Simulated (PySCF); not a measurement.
**C₅H₇FO: density, localisation and related maps**

Input

```
{"job": {"xc": "B3LYP", "basis": "pcSseg-1", "solvent": "tetrahydrofuran", "kind": "nmr", "pop": true}, "charge": 0, "multiplicity": 1}
C     -1.729741    -0.336226    -0.178073
C     -0.360959    -0.111355    -0.825222
O      0.318094    -1.325638    -1.040904
C      0.470619     0.851707     0.024831
C      1.990488     0.715498     0.071474
C      1.329303     0.335825     1.118466
F      1.322940    -0.178531     2.335497
H     -1.607806    -0.759013     0.818362
H     -2.266434     0.604446    -0.094364
H     -2.316728    -1.025192    -0.780042
H     -0.489945     0.316966    -1.825848
H      0.418808    -1.775300    -0.192844
H      0.022093     1.838782     0.112031
H      2.898590     0.847559    -0.460063
```

Run with:

```sh
OMP_NUM_THREADS=1 python ens_run.py task.json out
```

Geometry: GFN2-xTB.

All numbers below come from PySCF 2.14.0, B3LYP/pcSseg-1, SCF density, in a tetrahydrofuran solvent model, non-relativistic.

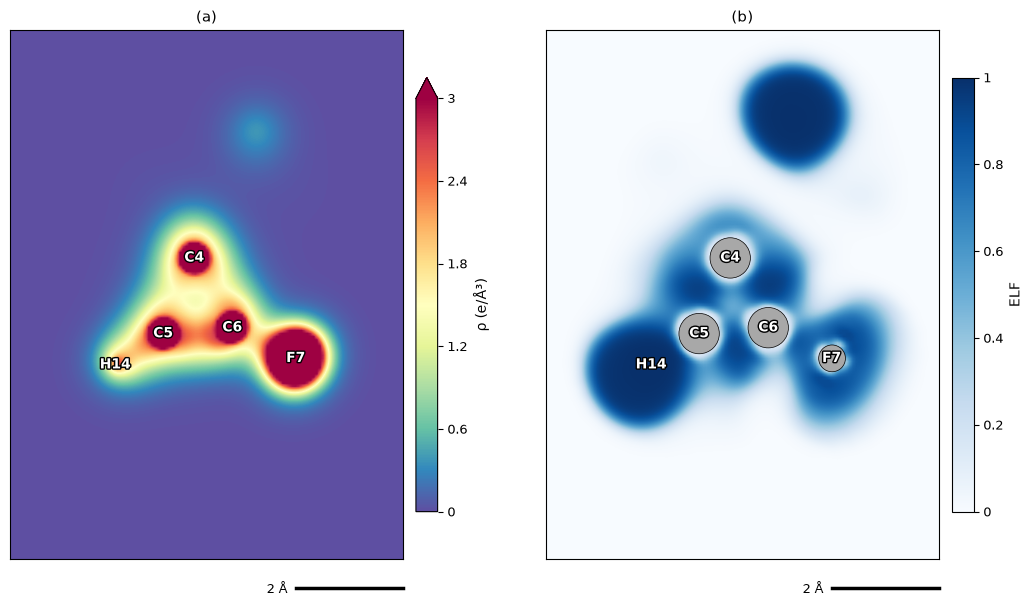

Figure 1. (a) electron density; (b) ELF on the plane of atoms C4, C6 and C5. Grey discs cover the atomic cores in the ELF map.

Question: What does the map show?

Answer: The section cuts through C, F and H sites.
C–C (1.30 Å): ρ at the midpoint is about 2.3 e/Å³; the ELF peaks at about 0.80 between the atoms (a short, multiple covalent bond).
C–F (1.32 Å): the density is about 2.4 e/Å³ at the midpoint; the ELF peaks at about 0.85 between the atoms (a polar covalent bond).
C–C (1.48 Å): the density is about 1.6 e/Å³ at the midpoint; the ELF peaks at about 0.80 between the atoms; a covalent bond.
C–H (1.06 Å): ρ at the midpoint is about 2.1 e/Å³; the ELF climbs to about 1 towards the hydrogen, as it does in any bond to H (an ordinary covalent bond to hydrogen).
The ELF also peaks beside F7, away from the bonds: lone-pair regions.

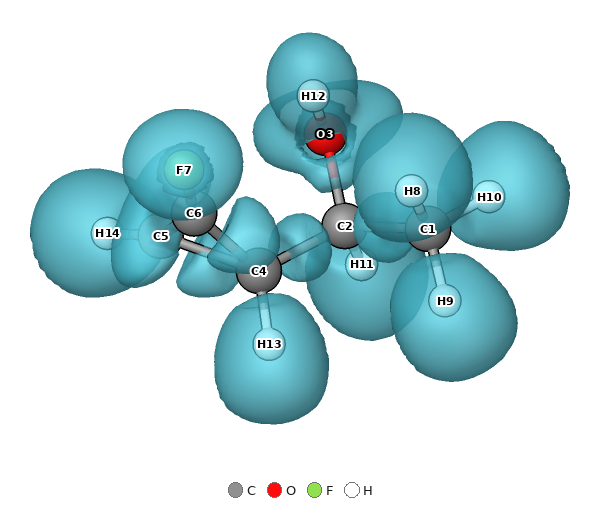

Figure 2. Isosurface of the ELF at 0.75 (cyan), seen from one side. Only the valence region is drawn (cores and ρ < 0.01 e/Å³ removed).

Question: What do the ELF domains correspond to?

Answer: The surface consists of five regions between bonded C–C atoms (shared pairs), six regions around hydrogen nuclei, one region on F in which the atom's valence shell and bonds are merged and one joined region spread over several atoms (H, O), in which their bonds and any lone pairs are merged.

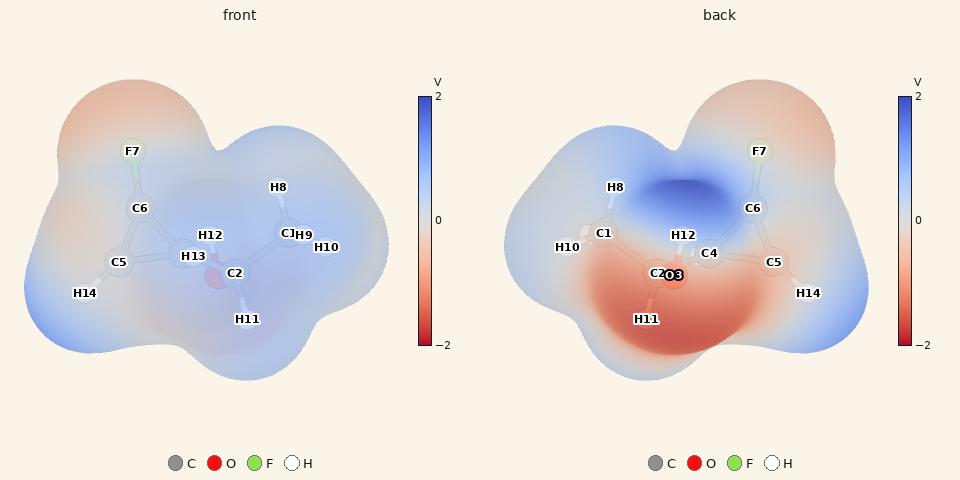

Figure 3. The electrostatic potential painted on the density surface at 0.001 e/bohr³, seen from the front and from behind; red is negative and blue positive.

Question: Which sites attract a positive test charge, and which a negative one?

Answer: A positive charge is drawn to the negative regions and a negative charge to the positive ones. The most negative region (about −1.6 V) lies over O3, the most positive (about +1.8 V) over H12. O3 is a likely acceptor of a hydrogen bond.

Question: How polar is the molecule by this calculation?

Answer: Its dipole moment is 1.15 D.

The B3LYP/pcSseg-1 NMR shielding run behind this (14 atoms in its input) needed 19 s on one thread of Arm Neoverse V2, with a peak memory of 0.83 GiB. The host was shared with other jobs.
